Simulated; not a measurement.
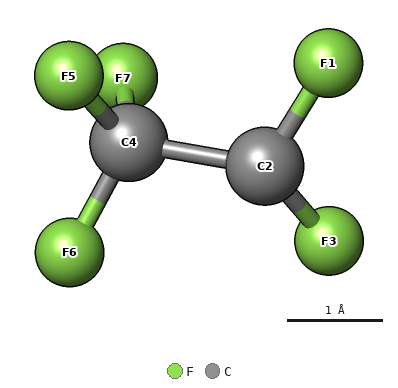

*The starting structure (ball-and-stick view, seen at a tilt; atoms are numbered from 1 in the order of the input).*

Bond lengths as drawn: C–C 1.51 Å and C–F 1.31 to 1.34 Å.

# C2F5 (charge +1): geometry relaxation

System: C2F5, charge +1.
Method: wB97X-V/def2-SVP, RKS.

The geometry comes from this level: PBE0-D4/def2-TZVP. Figures and captions count atoms from 1; the log counts them from 0 in places.

**Input file**
```yaml
basis:
  gaussian: {orbitals: def2-SVP}
crystal:
  periodic: [false, false, false]
  atoms:
    - {symbol: F, position_ang: [1.561030, -0.846020, 0.512950]}
    - {symbol: C, position_ang: [0.322010, -0.468420, 0.723150]}
    - {symbol: F, position_ang: [-0.464130, -1.481230, 1.002660]}
    - {symbol: C, position_ang: [-0.228340, 0.480800, -0.320510]}
    - {symbol: F, position_ang: [0.577960, 1.527090, -0.444820]}
    - {symbol: F, position_ang: [-1.434800, 0.896110, 0.043240]}
    - {symbol: F, position_ang: [-0.333720, -0.108340, -1.516660]}
relax: {}
hamiltonian: {xc: {name: wB97X-V}}
total_charge: 1
```

Command:
```bash
dft run run.yaml --threads 1 --pin off --max-ram 3480MiB --events-out events.jsonl --progress --plain --runs-dir runs
```

**Output**
```
The last accepted step is kept in runs//last_step.txt (removed where the run ends without a failure and the disk answers)
Functional definition: wB97X-V
  name "wB97X-V"
  parameter omega = 0.3/bohr
  parameter cx = 0.167
  parameter cx1 = 0.603
  parameter cx2 = 1.194
  parameter css0 = 0.556
  parameter css1 = -0.257
  parameter cos0 = 1.219
  parameter cos1 = -1.850
  parameter b = 6.0
  parameter c = 0.01
  exchange = spin_sum(e_x_unif_sr(omega)*poly(b97_u_x, 1 - cx, cx1, cx2)) + cx*exact_x_sr(omega) + exact_x_lr(omega)
  correlation = spin_sum(e_c_pw_same_spin*poly(b97_u_same, css0, css1))
      + integral(e_c_pw_opposite_spin*poly(b97_u_opposite, cos0, cos1)) + vv10(b, c)
1033 factors; integrals over basis functions are off by at most 2.7e-4 eV
242 factors; integrals over basis functions are off by at most 3.8e-7 eV
mean field evaluation 1: about -15620.3175 eV, gradient 7.2e1 eV
mean field evaluation 2: about -15615.4448 eV, gradient 9.6e1 eV
mean field evaluation 4: about -15628.7078 eV, gradient 3.2e0 eV
mean field evaluation 8: about -15628.7584 eV, gradient 1.1e-1 eV
mean field evaluation 16: about -15628.7585 eV, gradient 2.2e-4 eV
mean field -15628.75849423 eV, -574.3462811099 hartree, gradient 6.1e-5 eV, S^2 0.000000; 0 other end points of the search recorded, 0 dependent functions left out
the calculation of the forces begins
reference -15628.75849355 eV, -574.3462810851 hartree; 28, 28 occupied and 70, 70 virtual orbitals, 1033 factors
relax step   1: F+E_penalty+E_count = -15628.75849423 eV  Δ(F+E_penalty+E_count) = +0.000e0 eV  max|allowed force component| = 7.983e0 eV/Å  Δτ_max = 0.0000 Å  (32 SCF iters, accepted)
these checks for a lower state are left out or cut short: starts, cluster_reference, orbital_swaps, neighbouring_geometries, increment
1033 factors; integrals over basis functions are off by at most 3.7e-4 eV
242 factors; integrals over basis functions are off by at most 3.9e-7 eV
mean field -15629.86926244 eV, -574.3871010889 hartree, gradient 8.1e-5 eV, S^2 0.000000; 0 other end points of the search recorded, 0 dependent functions left out
the calculation of the forces begins
reference -15629.86926177 eV, -574.3871010641 hartree; 28, 28 occupied and 70, 70 virtual orbitals, 1033 factors
relax step   2: F+E_penalty+E_count = -15629.86926244 eV  Δ(F+E_penalty+E_count) = -1.111e0 eV  max|allowed force component| = 4.185e0 eV/Å  Δτ_max = 0.1978 Å  (35 SCF iters, accepted)
these checks for a lower state are left out or cut short: starts, cluster_reference, orbital_swaps, neighbouring_geometries, increment
1033 factors; integrals over basis functions are off by at most 5.7e-4 eV
242 factors; integrals over basis functions are off by at most 3.7e-7 eV
mean field -15629.76095740 eV, -574.3831209521 hartree, gradient 8.8e-5 eV, S^2 0.000000; 0 other end points of the search recorded, 0 dependent functions left out
the calculation of the forces begins
reference -15629.76095673 eV, -574.3831209274 hartree; 28, 28 occupied and 70, 70 virtual orbitals, 1033 factors
relax step   3: F+E_penalty+E_count = -15629.76095740 eV  Δ(F+E_penalty+E_count) = +1.083e-1 eV  max|allowed force component| = 2.183e0 eV/Å  Δτ_max = 0.2000 Å  (35 SCF iters, rejected (line search))
these checks for a lower state are left out or cut short: starts, cluster_reference, orbital_swaps, neighbouring_geometries, increment
1033 factors; integrals over basis functions are off by at most 5.3e-4 eV
242 factors; integrals over basis functions are off by at most 3.8e-7 eV
mean field evaluation 32: about -15629.8670 eV, gradient 9.6e0 eV
mean field -15630.13882558 eV, -574.3970073514 hartree, gradient 1.2e-5 eV, S^2 0.000000; 0 other end points of the search recorded, 0 dependent functions left out
the calculation of the forces begins
reference -15630.13882491 eV, -574.3970073267 hartree; 28, 28 occupied and 70, 70 virtual orbitals, 1033 factors
relax step   4: F+E_penalty+E_count = -15630.13882558 eV  Δ(F+E_penalty+E_count) = -2.696e-1 eV  max|allowed force component| = 4.901e-1 eV/Å  Δτ_max = 0.0556 Å  (32 SCF iters, accepted)
these checks for a lower state are left out or cut short: starts, cluster_reference, orbital_swaps, neighbouring_geometries, increment
1033 factors; integrals over basis functions are off by at most 5.3e-4 eV
242 factors; integrals over basis functions are off by at most 3.8e-7 eV
mean field -15630.14991875 eV, -574.3974150181 hartree, gradient 7.3e-5 eV, S^2 0.000000; 0 other end points of the search recorded, 0 dependent functions left out
the calculation of the forces begins
reference -15630.14991808 eV, -574.3974149933 hartree; 28, 28 occupied and 70, 70 virtual orbitals, 1033 factors
relax step   5: F+E_penalty+E_count = -15630.14991875 eV  Δ(F+E_penalty+E_count) = -1.109e-2 eV  max|allowed force component| = 1.812e-1 eV/Å  Δτ_max = 0.0305 Å  (31 SCF iters, accepted)
these checks for a lower state are left out or cut short: starts, cluster_reference, orbital_swaps, neighbouring_geometries, increment
1033 factors; integrals over basis functions are off by at most 5.3e-4 eV
242 factors; integrals over basis functions are off by at most 3.7e-7 eV
mean field -15630.14168267 eV, -574.3971123475 hartree, gradient 1.1e-5 eV, S^2 0.000000; 0 other end points of the search recorded, 0 dependent functions left out
the calculation of the forces begins
reference -15630.14168199 eV, -574.3971123227 hartree; 28, 28 occupied and 70, 70 virtual orbitals, 1033 factors
relax step   6: F+E_penalty+E_count = -15630.14168267 eV  Δ(F+E_penalty+E_count) = +8.236e-3 eV  max|allowed force component| = 4.277e-1 eV/Å  Δτ_max = 0.0793 Å  (34 SCF iters, rejected (line search))
these checks for a lower state are left out or cut short: starts, cluster_reference, orbital_swaps, neighbouring_geometries, increment
1033 factors; integrals over basis functions are off by at most 5.3e-4 eV
242 factors; integrals over basis functions are off by at most 3.7e-7 eV
mean field -15630.15803525 eV, -574.3977132937 hartree, gradient 1.1e-5 eV, S^2 0.000000; 0 other end points of the search recorded, 0 dependent functions left out
the calculation of the forces begins
reference -15630.15803457 eV, -574.3977132689 hartree; 28, 28 occupied and 70, 70 virtual orbitals, 1033 factors
relax step   7: F+E_penalty+E_count = -15630.15803525 eV  Δ(F+E_penalty+E_count) = -8.116e-3 eV  max|allowed force component| = 4.420e-2 eV/Å  Δτ_max = 0.0397 Å  (34 SCF iters, accepted)
these checks for a lower state are left out or cut short: starts, cluster_reference, orbital_swaps, neighbouring_geometries, increment
1033 factors; integrals over basis functions are off by at most 5.3e-4 eV
242 factors; integrals over basis functions are off by at most 3.7e-7 eV
mean field -15630.15835105 eV, -574.3977248993 hartree, gradient 7.7e-5 eV, S^2 0.000000; 0 other end points of the search recorded, 0 dependent functions left out
the calculation of the forces begins
reference -15630.15835038 eV, -574.3977248745 hartree; 28, 28 occupied and 70, 70 virtual orbitals, 1033 factors
relax step   8: F+E_penalty+E_count = -15630.15835105 eV  Δ(F+E_penalty+E_count) = -3.158e-4 eV  max|allowed force component| = 2.267e-2 eV/Å  Δτ_max = 0.0097 Å  (30 SCF iters, accepted)
these checks for a lower state are left out or cut short: starts, cluster_reference, orbital_swaps, neighbouring_geometries, increment
1033 factors; integrals over basis functions are off by at most 5.3e-4 eV
242 factors; integrals over basis functions are off by at most 3.7e-7 eV
mean field evaluation 64: about -15630.1583 eV, gradient 1.3e-1 eV
mean field -15630.15836366 eV, -574.3977253628 hartree, gradient 8.2e-5 eV, S^2 0.000000; 0 other end points of the search recorded, 0 dependent functions left out
the calculation of the forces begins
reference -15630.15836299 eV, -574.3977253380 hartree; 28, 28 occupied and 70, 70 virtual orbitals, 1033 factors
relax step   9: F+E_penalty+E_count = -15630.15836366 eV  Δ(F+E_penalty+E_count) = -1.261e-5 eV  max|allowed force component| = 2.893e-3 eV/Å  Δτ_max = 0.0008 Å  (23 SCF iters, accepted)
```

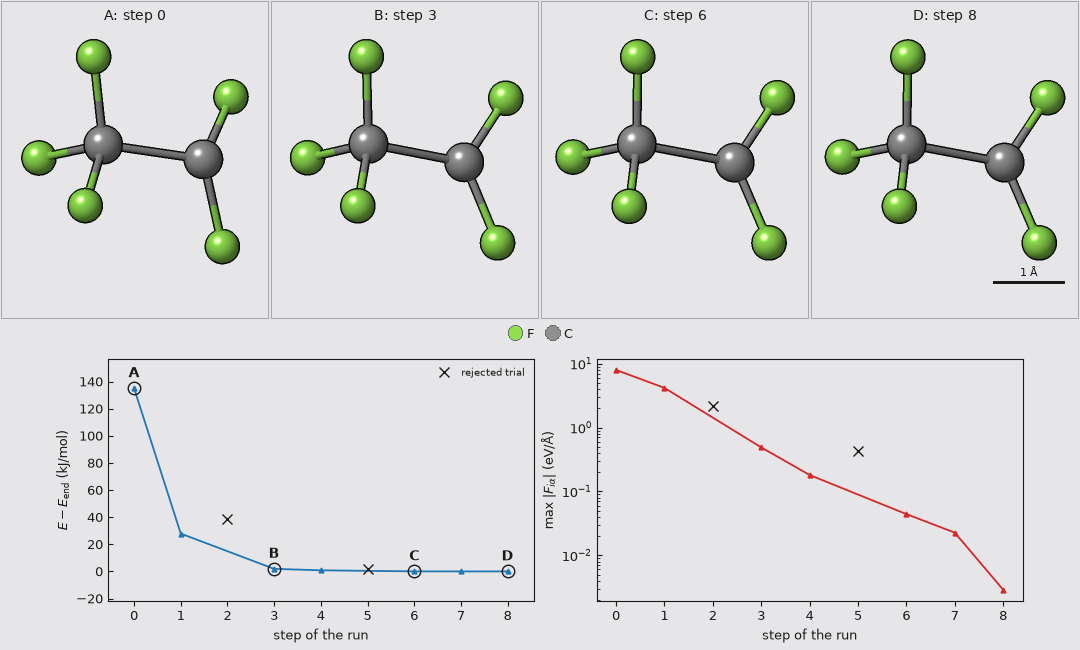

*Frames of the relaxation (ball-and-stick view, seen at a tilt) above the curves, on which the letters mark them (the first geometry is step 0 here and step 1 in the log).*

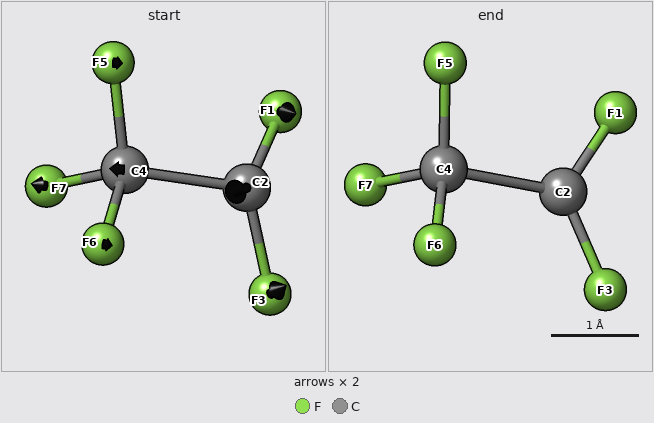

*Before (left) and after (right) the relaxation, at one scale (ball-and-stick view, seen at a tilt). The black arrows give the displacements, magnified 2 times.*

The energy falls by 135.1 kJ/mol in 8 geometry steps. Largest force component: 8 eV/Å at the start, 0.0029 eV/Å at the end. The line search rejected the trial steps at points 2, 5 (counted from 0) and went back. The largest move after the best rigid fit is that of C2, 0.25 Å. Largest moves by element: C 0.25 Å, F 0.14 Å. Among the contacts that change: C2–F3 1.312 → 1.234 Å, C2–C4 1.514 → 1.584 Å, C4–F7 1.338 → 1.312 Å, C4–F5 1.327 → 1.303 Å. Among the angles that change: C2–C4–F7 111.6° → 104.5°, F1–C2–C4 114.4° → 121.2°, F1–C2–F3 112.2° → 117.6°. (Atoms are counted from 1 in the order of the input.)

```
1033 factors; integrals over basis functions are off by at most 5.3e-4 eV
242 factors; integrals over basis functions are off by at most 3.7e-7 eV
mean field -15630.15836366 eV, -574.3977253628 hartree, gradient 8.2e-5 eV, S^2 0.000000; 1 other end points of the search recorded, 0 dependent functions left out
the calculation of the forces begins
reference -15630.15836299 eV, -574.3977253380 hartree; 28, 28 occupied and 70, 70 virtual orbitals, 1033 factors
Total energy: -15630.15836299 eV, -574.3977253380 hartree
Atom 0 at     1.540973    -0.794579     0.644976 Å, force    -0.000908    -0.000079     0.000943 eV/Å
Atom 1 at     0.324172    -0.628276     0.525020 Å, force    -0.000267    -0.000507    -0.002458 eV/Å
Atom 2 at    -0.422055    -1.410425     1.120031 Å, force     0.001022     0.000587     0.000445 eV/Å
Atom 3 at    -0.259218     0.517061    -0.400867 Å, force     0.000704    -0.000195     0.002893 eV/Å
Atom 4 at     0.601949     1.495047    -0.397602 Å, force     0.000362     0.000338    -0.000557 eV/Å
Atom 5 at    -1.415223     0.862762     0.091306 Å, force    -0.000743     0.000050    -0.000332 eV/Å
Atom 6 at    -0.370588    -0.041600    -1.582853 Å, force    -0.000170    -0.000194    -0.000933 eV/Å
Dipole moment:     0.256546    -0.489480     0.425451 e Å
```

**Trajectory as extended XYZ (Å, eV, eV/Å), 9 frames, from step=1 to step=9**
```
7
Properties=species:S:1:pos:R:3:forces:R:3 step=1 energy=-15628.75849
F     1.5610   -0.8460    0.5130   -3.2737   1.7624   2.0038
C     0.3220   -0.4684    0.7231    1.7950  -7.9831  -2.9340
F    -0.4641   -1.4812    1.0027    2.2681   3.4998   0.6644
C    -0.2283    0.4808   -0.3205   -2.1379   4.9683  -2.3900
F     0.5780    1.5271   -0.4448   -0.0406  -0.9495   0.4844
F    -1.4348    0.8961    0.0432    0.7461  -0.7014   0.2928
F    -0.3337   -0.1083   -1.5167    0.6429  -0.5965   1.8785
7
Properties=species:S:1:pos:R:3:forces:R:3 step=2 energy=-15629.86926
F     1.5787   -0.8417    0.6087   -3.3312   1.0964  -0.0246
C     0.3156   -0.5759    0.5573    1.6460  -4.1852   1.3801
F    -0.4393   -1.4747    1.0967    1.8234   2.7131  -1.2711
C    -0.2573    0.5371   -0.3671   -0.5862   1.4054  -0.5992
F     0.5906    1.5407   -0.4315   -0.4309  -0.6604   0.2924
F    -1.4458    0.9024    0.0623    0.7945  -0.2763  -0.0051
F    -0.3425   -0.0878   -1.5263    0.0844  -0.0931   0.2276
7
Properties=species:S:1:pos:R:3:forces:R:3 step=3 energy=-15629.76096 accepted=F
F     1.5365   -0.7570    0.5242    0.4098  -1.0757   0.6443
C     0.3175   -0.6214    0.5064   -0.6299   1.8950  -0.1478
F    -0.4897   -1.3922    1.0153    0.5542  -1.0302   0.6090
C    -0.2524    0.5270   -0.3597    0.4238   0.3378   2.1831
F     0.5440    1.5471   -0.3632    0.9634  -0.0601  -1.0207
F    -1.3871    0.9416    0.1044   -1.0977  -0.7060  -0.5218
F    -0.2687   -0.2452   -1.4274   -0.6237   0.6391  -1.7460
7
Properties=species:S:1:pos:R:3:forces:R:3 step=4 energy=-15630.13883
F     1.5338   -0.8095    0.6148    0.1011   0.1208  -0.0303
C     0.3194   -0.6117    0.5266    0.1713  -0.2908   0.3293
F    -0.4214   -1.4228    1.0879   -0.1520   0.0410   0.0313
C    -0.2559    0.5325   -0.3672   -0.1490   0.0984  -0.4901
F     0.5913    1.5189   -0.4100    0.0016  -0.0639   0.1006
F    -1.4256    0.8867    0.0789    0.0750  -0.0405   0.0828
F    -0.3416   -0.0942   -1.5310   -0.0480   0.1350  -0.0237
7
Properties=species:S:1:pos:R:3:forces:R:3 step=5 energy=-15630.14992
F     1.5399   -0.8097    0.6281    0.0699   0.0461   0.0040
C     0.3244   -0.6233    0.5322   -0.0465   0.1387  -0.0132
F    -0.4202   -1.4245    1.1023   -0.0743   0.0006   0.0392
C    -0.2600    0.5339   -0.3824    0.0152  -0.1805  -0.1720
F     0.5958    1.5158   -0.4098   -0.1108  -0.1190   0.0867
F    -1.4271    0.8817    0.0805    0.1812  -0.0271   0.0159
F    -0.3527   -0.0739   -1.5509   -0.0347   0.1413   0.0393
7
Properties=species:S:1:pos:R:3:forces:R:3 step=6 energy=-15630.14168 accepted=F
F     1.5422   -0.7690    0.6454   -0.0392  -0.2108   0.2036
C     0.3235   -0.6264    0.5247   -0.0800  -0.0182  -0.3517
F    -0.4365   -1.3901    1.1243    0.2281  -0.1257   0.1381
C    -0.2573    0.5013   -0.4130    0.0857  -0.1170   0.2073
F     0.6096    1.4679   -0.3824    0.2212   0.3844  -0.1422
F    -1.3998    0.8383    0.1045   -0.4277   0.1797   0.0154
F    -0.3817   -0.0221   -1.6035    0.0120  -0.0924  -0.0705
7
Properties=species:S:1:pos:R:3:forces:R:3 step=7 energy=-15630.15804
F     1.5406   -0.7962    0.6411    0.0112   0.0006   0.0093
C     0.3239   -0.6265    0.5262   -0.0032   0.0103  -0.0001
F    -0.4225   -1.4121    1.1161   -0.0046  -0.0043   0.0131
C    -0.2591    0.5198   -0.3969   -0.0004  -0.0232  -0.0318
F     0.6023    1.4977   -0.3999   -0.0393  -0.0099   0.0247
F    -1.4179    0.8645    0.0898    0.0442   0.0163   0.0045
F    -0.3673   -0.0472   -1.5764   -0.0080   0.0102  -0.0196
7
Properties=species:S:1:pos:R:3:forces:R:3 step=8 energy=-15630.15835
F     1.5410   -0.7942    0.6453   -0.0023  -0.0045  -0.0036
C     0.3242   -0.6288    0.5244    0.0001   0.0105   0.0149
F    -0.4221   -1.4101    1.1204    0.0026  -0.0031  -0.0047
C    -0.2591    0.5169   -0.4006   -0.0038  -0.0048  -0.0227
F     0.6021    1.4948   -0.3976   -0.0010  -0.0004   0.0049
F    -1.4153    0.8625    0.0913    0.0031   0.0008   0.0040
F    -0.3708   -0.0412   -1.5832    0.0013   0.0015   0.0073
7
Properties=species:S:1:pos:R:3:forces:R:3 step=9 energy=-15630.15836
F     1.5410   -0.7946    0.6450   -0.0009  -0.0001   0.0009
C     0.3242   -0.6283    0.5250   -0.0003  -0.0005  -0.0025
F    -0.4221   -1.4104    1.1200    0.0010   0.0006   0.0004
C    -0.2592    0.5171   -0.4009    0.0007  -0.0002   0.0029
F     0.6019    1.4950   -0.3976    0.0004   0.0003  -0.0006
F    -1.4152    0.8628    0.0913   -0.0007   0.0001  -0.0003
F    -0.3706   -0.0416   -1.5829   -0.0002  -0.0002  -0.0009
```

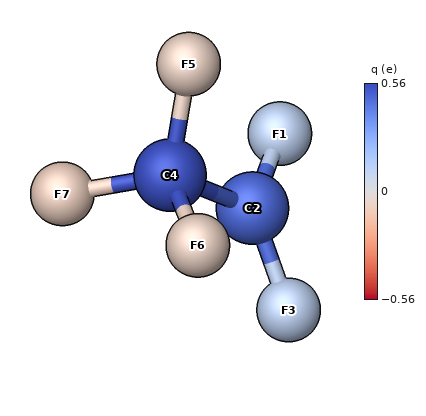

*Mulliken charges, as the colour of each atom (ball-and-stick view, seen at a tilt; atoms are numbered from 1 in the order of the input).*

By element: F −0.08 to +0.11 and C +0.47 to +0.54 e.

**Summary**

| quantity | value |
| --- | --- |
| outcome | converged |
| total energy | −574.397725 hartree |
| basis functions | 98 |
| largest force | 0.003 eV/Å |
| SCF solution under orbital rotations | stable |
| hardware | 1 thread of AMD EPYC (Zen 5), 64 GiB of memory available, shared host |
| wall time | 47 s |
| peak memory | 0.31 GiB |
